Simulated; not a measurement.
# Layer-resolved density of states of AlCl₃ bilayer

The density of states of AlCl₃ bilayer, projected onto the atoms of each layer (PBE-D4, 12 × 12 k-points in the plane). Symbols along the top name the layers, the dashed line is the valence edge. The brightest or darkest 1 % of values share one colour.

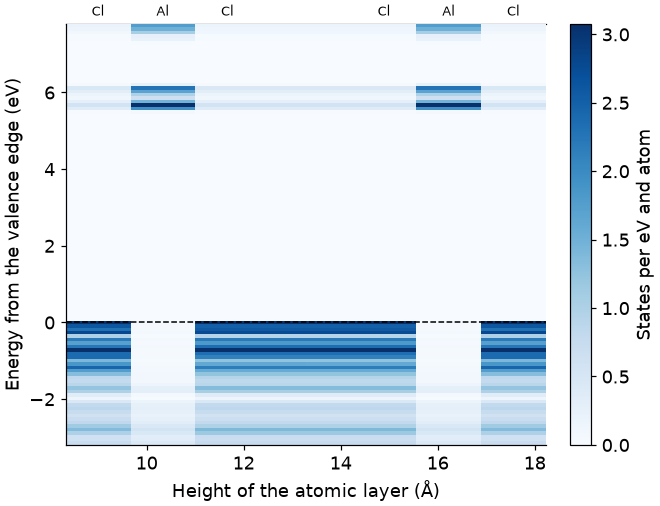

On this mesh of k-points the gap is 5.47 eV, and no layer has states in it. In the top 1 eV of the valence band the Cl layers at 9.0, 11.7, 14.9 and 17.6 Å have the most states per atom (2.28 per eV), in the lowest 1 eV of the conduction band the Al layers at 10.3 and 16.2 Å (1.13). Whether such a sheet can be made isn't tested here.

Unless a measurement is named, the values are calculated.

Run time: 77 s on 4 threads of Intel Xeon Platinum 8488C (Sapphire Rapids), shared host (SCF, bands and DOS, PBE-D4, AlCl3, 16 atoms, k-mesh 12×12×1, cutoff 420 eV).
